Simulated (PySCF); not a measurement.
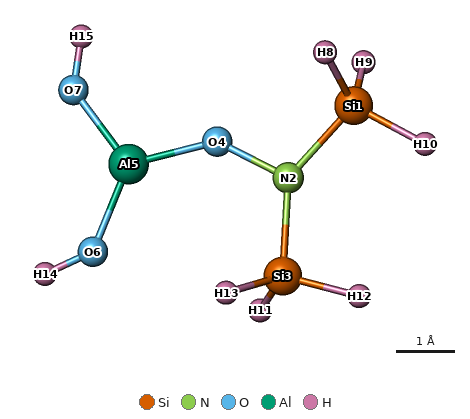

*The structure as given in the input (ball-and-stick view, seen at a tilt; atoms are numbered from 1 in the order of the input). Sticks mark near contacts.*

Bond lengths as drawn: Al–O 1.63 to 1.67 Å, H–O 0.94 to 0.95 Å, H–Si 1.43 to 1.49 Å, N–O 1.45 Å and N–Si 1.71 to 1.73 Å.

Geometry relaxation of AlSi$_{2}$NH$_{8}$O$_{3}$

AlSi$_{2}$NH$_{8}$O$_{3}$, SMILES [OH][Al]([OH])[O]N([SiH3])[SiH3], computed with PBE0-D3(BJ)/def2-SVP geometry optimisation, gas phase (PySCF 2.14.0).

### Log
```
step   0  E = -1105.61625653  max force = 0.059204
step   1  E = -1105.62716585  max force = 0.006088
step   2  E = -1105.62747412  max force = 0.001961
step   3  E = -1105.62753282  max force = 0.001436
step   4  E = -1105.62755214  max force = 0.001014
step   5  E = -1105.62757885  max force = 0.000862
step   6  E = -1105.62758788  max force = 0.000577
step   7  E = -1105.62759866  max force = 0.000712
step   8  E = -1105.62760889  max force = 0.001414
step   9  E = -1105.62762869  max force = 0.001832
step  10  E = -1105.62765549  max force = 0.001453
step  11  E = -1105.62767941  max force = 0.000395
step  12  E = -1105.62768467  max force = 0.000252
optimisation converged
```

### Trajectory as extended XYZ (Å, eV, eV/Å), 13 frames, from step=0 to step=12
```
15
Properties=species:S:1:pos:R:3:forces:R:3 step=0 energy=-30085.35075
Si   -2.2956    0.7434    0.4956   -0.1572   0.6990   0.2362
N    -0.9095    0.1079   -0.2726    1.6785  -0.2577   0.9150
Si   -0.4418   -0.4378   -1.8439    0.5610   0.0283   0.6490
O     0.1573    0.1304    0.7079   -3.0444   0.3994  -1.1749
Al    1.7468   -0.2272    0.8415    1.3972  -0.0093   1.1523
O     2.6870   -0.7642   -0.3991   -0.6003  -0.0780  -0.8836
O     2.3996    0.0202    2.3621    0.5294  -0.1213   0.0982
H    -2.0145    2.1486    0.9171   -0.1598   0.0682   0.0799
H    -2.6258   -0.0498    1.6849   -0.2471  -0.2467   0.4006
H    -3.3596    0.7075   -0.5205   -0.3701  -0.0164  -0.2105
H     0.0754   -1.8102   -1.7002    0.1888  -0.3591  -0.2210
H    -1.6604   -0.3606   -2.5900   -1.0032  -0.0391  -0.8000
H     0.5826    0.4714   -2.3798    0.3611   0.1263  -0.3196
H     3.5849   -1.0086   -0.4920    1.0880  -0.2846  -0.0727
H     2.0627    0.3036    3.2036   -0.2221   0.0912   0.1511
15
Properties=species:S:1:pos:R:3:forces:R:3 step=1 energy=-30085.64760
Si   -2.2773    0.7533    0.4971   -0.2370  -0.0271   0.0983
N    -0.8285    0.0856   -0.2061    0.0400   0.0038  -0.0612
Si   -0.3986   -0.4660   -1.8078    0.2139  -0.0867  -0.1021
O     0.1680    0.1208    0.7759    0.3131  -0.0379   0.1871
Al    1.8313   -0.2342    0.9459   -0.1046  -0.0037  -0.1483
O     2.6942   -0.7714   -0.4043   -0.0532   0.0315   0.0455
O     2.5506   -0.0276    2.4598   -0.0040  -0.0057  -0.0100
H    -2.0807    2.1644    0.9540    0.0403  -0.0056  -0.0474
H    -2.7042   -0.0423    1.6930    0.0373   0.0119  -0.0543
H    -3.3454    0.6976   -0.5463    0.0584   0.0034  -0.0168
H     0.1357   -1.8646   -1.7847   -0.0569   0.0389   0.0520
H    -1.6541   -0.4120   -2.5984   -0.1248   0.0371  -0.0231
H     0.6521    0.3969   -2.4354   -0.0621   0.0142   0.0290
H     3.6188   -1.0125   -0.4663   -0.0463   0.0207   0.0408
H     2.1001    0.2681    3.2515   -0.0141   0.0053   0.0103
15
Properties=species:S:1:pos:R:3:forces:R:3 step=2 energy=-30085.65599
Si   -2.2794    0.7504    0.4801   -0.0594   0.0035   0.0611
N    -0.8121    0.0809   -0.1872    0.0852   0.0155   0.0332
Si   -0.4104   -0.4712   -1.7971    0.1009  -0.0411  -0.0310
O     0.1859    0.1171    0.7991   -0.0183  -0.0129   0.0114
Al    1.8468   -0.2301    0.9548   -0.0680   0.0099  -0.0613
O     2.7006   -0.7367   -0.4088   -0.0261   0.0073  -0.0205
O     2.5699   -0.0476    2.4698    0.0050   0.0032   0.0114
H    -2.0834    2.1682    0.9131   -0.0014   0.0068  -0.0064
H    -2.7273   -0.0326    1.6724    0.0009   0.0000  -0.0037
H    -3.3122    0.6799   -0.5950    0.0206   0.0012  -0.0048
H     0.1018   -1.8747   -1.7730   -0.0121  -0.0073  -0.0001
H    -1.6922   -0.3966   -2.5546   -0.0070   0.0097   0.0091
H     0.6292    0.3896   -2.4396   -0.0207   0.0049  -0.0124
H     3.6258   -0.9713   -0.4739    0.0060   0.0006   0.0188
H     2.1189    0.2307    3.2678   -0.0056  -0.0012  -0.0047
15
Properties=species:S:1:pos:R:3:forces:R:3 step=3 energy=-30085.65759
Si   -2.2849    0.7522    0.4775    0.0178  -0.0022  -0.0223
N    -0.8098    0.0819   -0.1777    0.0154   0.0155  -0.0369
Si   -0.3932   -0.4804   -1.7825   -0.0293  -0.0027  -0.0085
O     0.1805    0.1203    0.8132   -0.0334   0.0032   0.0739
Al    1.8401   -0.2226    0.9513    0.0069   0.0099   0.0191
O     2.6796   -0.7079   -0.4276    0.0023  -0.0043  -0.0363
O     2.5742   -0.0607    2.4635    0.0126   0.0057   0.0097
H    -2.0919    2.1734    0.9010   -0.0077  -0.0004   0.0076
H    -2.7429   -0.0261    1.6676   -0.0028  -0.0047   0.0094
H    -3.3002    0.6754   -0.6122   -0.0118   0.0023  -0.0014
H     0.1119   -1.8856   -1.7455    0.0011  -0.0094  -0.0052
H    -1.6766   -0.4051   -2.5402    0.0210  -0.0065   0.0011
H     0.6440    0.3785   -2.4289   -0.0068   0.0017  -0.0105
H     3.6046   -0.9410   -0.4995    0.0185  -0.0063   0.0049
H     2.1266    0.2037    3.2681   -0.0040  -0.0017  -0.0044
15
Properties=species:S:1:pos:R:3:forces:R:3 step=4 energy=-30085.65812
Si   -2.2862    0.7502    0.4734    0.0193  -0.0058  -0.0122
N    -0.8066    0.0834   -0.1763    0.0183   0.0148  -0.0429
Si   -0.3905   -0.4823   -1.7813   -0.0228  -0.0053   0.0117
O     0.1798    0.1228    0.8194   -0.0521   0.0024   0.0446
Al    1.8404   -0.2176    0.9542    0.0248   0.0004   0.0137
O     2.6783   -0.7012   -0.4272    0.0042  -0.0005  -0.0218
O     2.5766   -0.0586    2.4660    0.0105   0.0051   0.0009
H    -2.0998    2.1720    0.8986   -0.0043  -0.0029   0.0042
H    -2.7460   -0.0294    1.6624   -0.0021  -0.0022   0.0032
H    -3.2983    0.6717   -0.6196   -0.0063   0.0006   0.0012
H     0.1162   -1.8873   -1.7432    0.0025  -0.0006  -0.0017
H    -1.6749   -0.4119   -2.5365    0.0079  -0.0046  -0.0005
H     0.6410    0.3774   -2.4353   -0.0002   0.0010  -0.0051
H     3.6033   -0.9356   -0.4982    0.0053  -0.0025   0.0044
H     2.1286    0.2022    3.2714   -0.0048   0.0000   0.0003
15
Properties=species:S:1:pos:R:3:forces:R:3 step=5 energy=-30085.65884
Si   -2.2897    0.7440    0.4602    0.0065  -0.0101   0.0102
N    -0.7997    0.0863   -0.1755    0.0103   0.0179  -0.0383
Si   -0.3791   -0.4915   -1.7764   -0.0030  -0.0051   0.0255
O     0.1729    0.1284    0.8358   -0.0443  -0.0077   0.0005
Al    1.8374   -0.2023    0.9639    0.0387  -0.0075  -0.0083
O     2.6690   -0.6738   -0.4276    0.0055   0.0063   0.0185
O     2.5812   -0.0500    2.4732   -0.0033   0.0033  -0.0129
H    -2.1186    2.1658    0.8916    0.0043  -0.0026  -0.0028
H    -2.7547   -0.0403    1.6450   -0.0016   0.0000  -0.0071
H    -3.2938    0.6627   -0.6403    0.0024  -0.0025   0.0018
H     0.1339   -1.8941   -1.7279    0.0055   0.0065   0.0032
H    -1.6639   -0.4369   -2.5303   -0.0135  -0.0002   0.0000
H     0.6412    0.3690   -2.4466    0.0063  -0.0028   0.0043
H     3.5940   -0.9097   -0.4993   -0.0120   0.0025  -0.0006
H     2.1318    0.1983    3.2819   -0.0017   0.0022   0.0061
15
Properties=species:S:1:pos:R:3:forces:R:3 step=6 energy=-30085.65909
Si   -2.2914    0.7393    0.4516   -0.0037  -0.0066   0.0132
N    -0.7968    0.0866   -0.1781    0.0040   0.0207  -0.0199
Si   -0.3722   -0.5001   -1.7743   -0.0024  -0.0046   0.0183
O     0.1666    0.1293    0.8429   -0.0135  -0.0186  -0.0157
Al    1.8346   -0.1916    0.9694    0.0255  -0.0021  -0.0154
O     2.6678   -0.6514   -0.4255    0.0008   0.0074   0.0297
O     2.5788   -0.0420    2.4788   -0.0099   0.0031  -0.0086
H    -2.1252    2.1605    0.8868    0.0053  -0.0024  -0.0041
H    -2.7600   -0.0482    1.6329   -0.0015  -0.0004  -0.0079
H    -3.2913    0.6586   -0.6528    0.0030  -0.0025   0.0003
H     0.1447   -1.9008   -1.7163    0.0069   0.0049   0.0037
H    -1.6579   -0.4546   -2.5277   -0.0115   0.0000   0.0002
H     0.6439    0.3590   -2.4526    0.0071  -0.0037   0.0055
H     3.5934   -0.8855   -0.4962   -0.0122   0.0029  -0.0035
H     2.1268    0.1968    3.2890    0.0022   0.0020   0.0042
15
Properties=species:S:1:pos:R:3:forces:R:3 step=7 energy=-30085.65938
Si   -2.2949    0.7302    0.4343   -0.0142  -0.0001   0.0079
N    -0.7933    0.0846   -0.1850   -0.0070   0.0276   0.0215
Si   -0.3596   -0.5197   -1.7710    0.0007  -0.0065  -0.0001
O     0.1542    0.1268    0.8523    0.0366  -0.0354  -0.0343
Al    1.8288   -0.1696    0.9799   -0.0110   0.0127  -0.0154
O     2.6693   -0.6034   -0.4187   -0.0018   0.0032   0.0316
O     2.5688   -0.0241    2.4916   -0.0164   0.0021   0.0000
H    -2.1326    2.1495    0.8768    0.0028  -0.0011  -0.0031
H    -2.7720   -0.0632    1.6080   -0.0017  -0.0014  -0.0050
H    -3.2869    0.6535   -0.6774    0.0031  -0.0015  -0.0024
H     0.1643   -1.9169   -1.6923    0.0056   0.0003   0.0029
H    -1.6453   -0.4900   -2.5260   -0.0014  -0.0008  -0.0001
H     0.6536    0.3337   -2.4605    0.0035  -0.0032   0.0035
H     3.5966   -0.8306   -0.4882   -0.0057   0.0019  -0.0080
H     2.1108    0.1950    3.3042    0.0068   0.0022   0.0009
15
Properties=species:S:1:pos:R:3:forces:R:3 step=8 energy=-30085.65966
Si   -2.2993    0.7193    0.4143   -0.0168   0.0040  -0.0031
N    -0.7906    0.0802   -0.1940   -0.0180   0.0339   0.0570
Si   -0.3458   -0.5429   -1.7684    0.0041  -0.0113  -0.0153
O     0.1413    0.1198    0.8584    0.0727  -0.0452  -0.0434
Al    1.8222   -0.1444    0.9918   -0.0428   0.0238  -0.0067
O     2.6755   -0.5511   -0.4063   -0.0023  -0.0035   0.0207
O     2.5523    0.0012    2.5080   -0.0168   0.0004   0.0077
H    -2.1391    2.1355    0.8664   -0.0014   0.0003  -0.0005
H    -2.7882   -0.0819    1.5776   -0.0017  -0.0014  -0.0001
H    -3.2814    0.6497   -0.7066    0.0025   0.0000  -0.0047
H     0.1853   -1.9360   -1.6661    0.0022  -0.0036   0.0020
H    -1.6298   -0.5294   -2.5278    0.0093  -0.0018  -0.0017
H     0.6671    0.3033   -2.4667   -0.0009  -0.0002   0.0001
H     3.6053   -0.7678   -0.4744    0.0016   0.0016  -0.0094
H     2.0871    0.2004    3.3217    0.0086   0.0030  -0.0026
15
Properties=species:S:1:pos:R:3:forces:R:3 step=9 energy=-30085.66020
Si   -2.3074    0.7001    0.3813   -0.0115   0.0060  -0.0197
N    -0.7872    0.0707   -0.2083   -0.0314   0.0381   0.0886
Si   -0.3232   -0.5796   -1.7649    0.0116  -0.0190  -0.0294
O     0.1229    0.1028    0.8638    0.0942  -0.0438  -0.0402
Al    1.8113   -0.1050    1.0117   -0.0721   0.0308   0.0092
O     2.6875   -0.4752   -0.3807    0.0007  -0.0143  -0.0051
O     2.5210    0.0497    2.5361   -0.0097  -0.0042   0.0138
H    -2.1508    2.1105    0.8517   -0.0075   0.0023   0.0036
H    -2.8183   -0.1149    1.5251   -0.0018  -0.0001   0.0073
H    -3.2703    0.6449   -0.7570    0.0017   0.0020  -0.0065
H     0.2189   -1.9654   -1.6257   -0.0047  -0.0072   0.0009
H    -1.6012   -0.5902   -2.5353    0.0202  -0.0028  -0.0042
H     0.6921    0.2561   -2.4720   -0.0074   0.0046  -0.0049
H     3.6216   -0.6719   -0.4471    0.0111   0.0027  -0.0073
H     2.0450    0.2233    3.3493    0.0066   0.0050  -0.0060
15
Properties=species:S:1:pos:R:3:forces:R:3 step=10 energy=-30085.66093
Si   -2.3146    0.6878    0.3604    0.0004   0.0024  -0.0265
N    -0.7867    0.0637   -0.2154   -0.0307   0.0301   0.0747
Si   -0.3084   -0.6010   -1.7616    0.0125  -0.0179  -0.0284
O     0.1143    0.0883    0.8640    0.0642  -0.0267  -0.0217
Al    1.8047   -0.0828    1.0237   -0.0601   0.0250   0.0190
O     2.6963   -0.4394   -0.3616    0.0043  -0.0176  -0.0207
O     2.4992    0.0854    2.5533    0.0027  -0.0076   0.0130
H    -2.1621    2.0940    0.8441   -0.0090   0.0027   0.0052
H    -2.8425   -0.1363    1.4898   -0.0016   0.0015   0.0102
H    -3.2612    0.6427   -0.7919    0.0010   0.0023  -0.0053
H     0.2396   -1.9823   -1.6001   -0.0091  -0.0075   0.0001
H    -1.5785   -0.6253   -2.5446    0.0195  -0.0029  -0.0043
H     0.7109    0.2299   -2.4685   -0.0099   0.0060  -0.0066
H     3.6334   -0.6202   -0.4280    0.0141   0.0042  -0.0021
H     2.0173    0.2515    3.3645    0.0015   0.0058  -0.0065
15
Properties=species:S:1:pos:R:3:forces:R:3 step=11 energy=-30085.66158
Si   -2.3207    0.6827    0.3473    0.0103  -0.0025  -0.0172
N    -0.7878    0.0593   -0.2159   -0.0129   0.0100   0.0203
Si   -0.3009   -0.6130   -1.7579    0.0056  -0.0042  -0.0108
O     0.1133    0.0767    0.8623    0.0024  -0.0061  -0.0011
Al    1.8026   -0.0737    1.0302   -0.0144   0.0123   0.0172
O     2.7057   -0.4296   -0.3478    0.0016  -0.0146  -0.0203
O     2.4865    0.1063    2.5631    0.0149  -0.0083   0.0066
H    -2.1740    2.0872    0.8382   -0.0048   0.0020   0.0031
H    -2.8633   -0.1442    1.4681   -0.0003   0.0032   0.0066
H    -3.2522    0.6423   -0.8175    0.0000   0.0012  -0.0019
H     0.2458   -1.9934   -1.5846   -0.0065  -0.0044   0.0007
H    -1.5626   -0.6418   -2.5534    0.0074  -0.0024  -0.0020
H     0.7226    0.2161   -2.4608   -0.0064   0.0026  -0.0032
H     3.6454   -0.5960   -0.4146    0.0082   0.0056   0.0055
H     2.0015    0.2771    3.3713   -0.0050   0.0053  -0.0035
15
Properties=species:S:1:pos:R:3:forces:R:3 step=12 energy=-30085.66172
Si   -2.3215    0.6842    0.3445    0.0059  -0.0015  -0.0041
N    -0.7879    0.0592   -0.2147   -0.0010   0.0011  -0.0043
Si   -0.3012   -0.6140   -1.7573    0.0024   0.0005   0.0011
O     0.1145    0.0745    0.8620   -0.0130  -0.0012   0.0026
Al    1.8033   -0.0754    1.0319    0.0015   0.0058   0.0080
O     2.7083   -0.4359   -0.3443   -0.0026  -0.0103  -0.0119
O     2.4864    0.1073    2.5650    0.0126  -0.0066   0.0015
H    -2.1776    2.0892    0.8351   -0.0007   0.0013  -0.0002
H    -2.8675   -0.1406    1.4656    0.0007   0.0029   0.0016
H    -3.2491    0.6425   -0.8233    0.0001   0.0005  -0.0003
H     0.2420   -1.9957   -1.5835   -0.0021  -0.0009   0.0010
H    -1.5608   -0.6414   -2.5555   -0.0005  -0.0013  -0.0006
H     0.7230    0.2148   -2.4594   -0.0012   0.0000  -0.0005
H     3.6492   -0.5970   -0.4096    0.0035   0.0054   0.0071
H     2.0007    0.2843    3.3713   -0.0056   0.0045  -0.0010
```

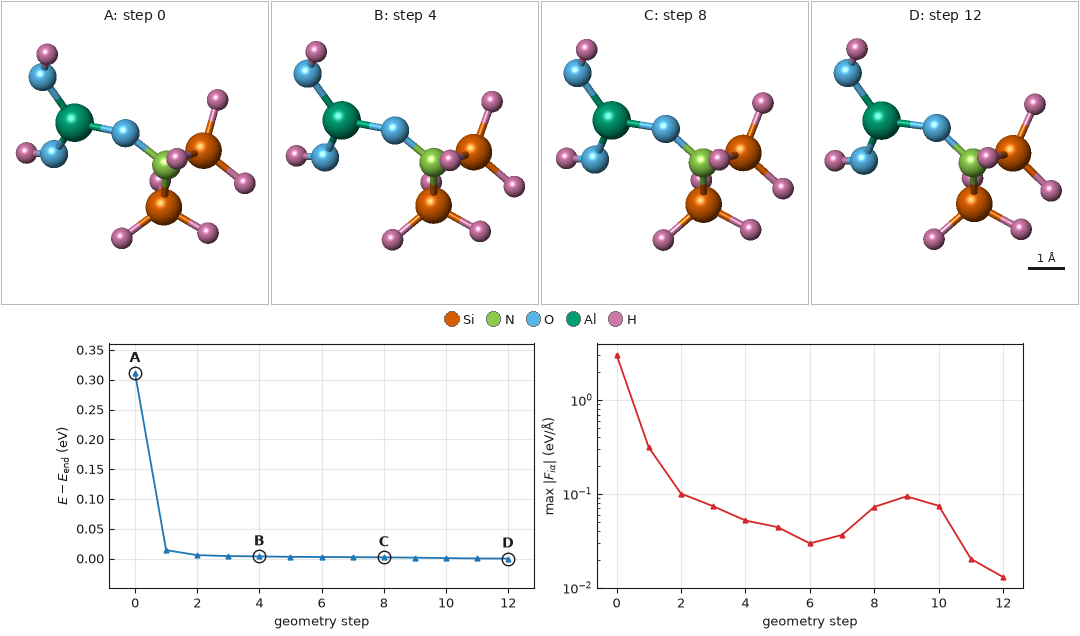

*Frames of the relaxation (ball-and-stick view, seen at a tilt) above the curves, on which the letters mark them (steps are counted from 0).*

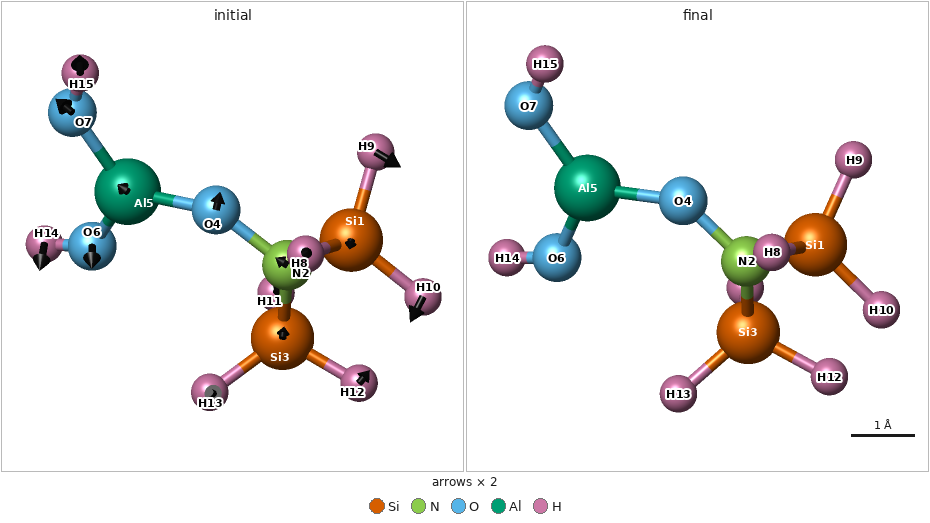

*Before (left) and after (right) the relaxation, at one scale (ball-and-stick view, seen at a tilt). The black arrows give the displacements, magnified 2 times.*

The largest move after the best rigid fit is that of H14, 0.29 Å. Largest moves by element: H 0.29 Å, O 0.25 Å, Al 0.12 Å, N 0.12 Å, Si 0.10 Å. Among the contacts that change: O4–Al5 1.635 → 1.704 Å, Si3–H12 1.431 → 1.491 Å, N2–O4 1.449 → 1.405 Å, Si1–N2 1.707 → 1.748 Å. Among the angles that change: Al5–O7–H15 135.3° → 125.4°, Al5–O6–H14 135.1° → 128.3°, Si1–N2–Si3 138.3° → 131.5°. The energy falls by 0.311 eV in 12 geometry steps. Largest force component: 3 eV/Å at the start, 0.013 eV/Å at the end. (Atoms are counted from 1 in the order of the input.)

The run was set up as follows.

### The input
```
{"job": {"xc": "PBE0", "basis": "def2-SVP", "d3": "d3bj", "grid": 2, "kind": "geom", "shake": 0.01}, "charge": 0, "multiplicity": 1}
Si    -2.295603     0.743357     0.495582
N     -0.909551     0.107921    -0.272604
Si    -0.441793    -0.437842    -1.843922
O      0.157277     0.130397     0.707932
Al     1.746798    -0.227221     0.841473
O      2.686966    -0.764201    -0.399081
O      2.399654     0.020229     2.362141
H     -2.014522     2.148612     0.917143
H     -2.625753    -0.049798     1.684941
H     -3.359601     0.707511    -0.520520
H      0.075362    -1.810169    -1.700167
H     -1.660391    -0.360609    -2.589974
H      0.582568     0.471425    -2.379813
H      3.584917    -1.008619    -0.492032
H      2.062748     0.303637     3.203572
```

The first line tells a small driver script what to run in PySCF; the rest is the geometry in Å.

Run as:
```bash
OMP_NUM_THREADS=1 python <driver script> task.json out
```

### Key numbers

| quantity | value |
| --- | --- |
| outcome | converged |
| total energy | −1105.627685 hartree |
| dipole moment | 1.45 D |
| point group | C1 |
| hardware | 1 CPU thread, shared host |
| wall time | 2 min |
| peak memory | 0.78 GiB |

Hardware used: one thread of Intel Xeon 6975P-C. The machine was shared with other jobs.
